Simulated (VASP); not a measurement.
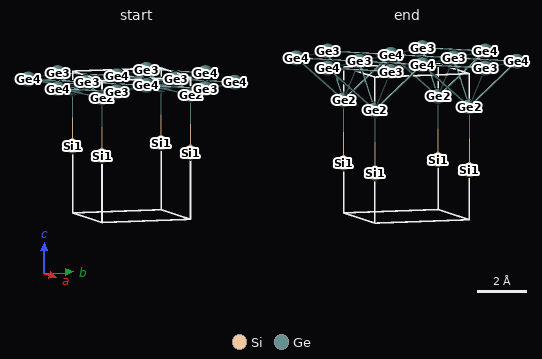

The structure of solid SiGe₃ (a generated structure, set up in P4mm) before (left) and after (right) a relaxation, at one scale.

Style: ball-and-stick. Shown: the cell of the calculation, slightly off an axis.

The run lets cell and atoms move.

The calculation used VASP 6.6.1, Kohn-Sham DFT of a periodic cell, PBE, VASP PAW PBE potentials, recommended.

The input:
```
SYSTEM = SiGe3
PREC = Normal
ENCUT = 520
EDIFF = 1E-4
ISMEAR = 0
SIGMA = 0.15
LREAL = .False.
LASPH = .True.
NELM = 60
ALGO = Fast
ISIF = 3
LWAVE = .False.
LCHARG = .False.
GGA = PE
IBRION = 2
NSW = 24
EDIFFG = -0.08
```

Command:
```bash
cat potpaw_PBE.64/Si/POTCAR potpaw_PBE.64/Ge_d/POTCAR > POTCAR
mpirun -np 1 vasp_std > vasp.out
```

> Describe what moved and what it gained.

The relaxation stopped without meeting its thresholds, so the last structure isn't shown to be converged. Over 23 geometry steps the energy falls by 2708 meV per atom. Largest force component: 9.3 eV/Å at the start, 0.2 eV/Å at the end. Pressure: 51.30 GPa at the start and −0.10 GPa at the end. The largest move relative to the cell is that of Si1, 0.79 Å along −c. By element the largest moves are Si 0.79 Å, Ge 0.71 Å. Cell: a = b 3.842 → 4.100 Å (+6.7 %), c 5.871 → 6.048 Å (+3.0 %). Volume +17.3 %. Near-neighbour distances that change, for instance: Si1–Ge3 3.585 → 2.613 Å, Ge2–Ge3 1.972 → 2.733 Å, Si1–Ge2 2.401 → 2.620 Å, Ge3–Ge4 2.717 → 2.899 Å. Bond angles that change, for instance: Ge2–Ge3–Ge2 154.0° → 97.2°, Si1–Ge2–Ge3 103.0° → 131.4°, Ge3–Ge2–Ge4 87.1° → 64.1°. The space group stays P4mm (No. 99). The volume changes by over a tenth within one run on a fixed set of plane waves, so the end point should be relaxed again from the new cell.

Cost: the PBE cell relaxation behind this (4 atoms in its input) lasted 6.2 min of wall time on one MPI rank of Intel Xeon Platinum 8259CL (Skylake/Cascade Lake). The host was shared with other jobs, which can slow a run.
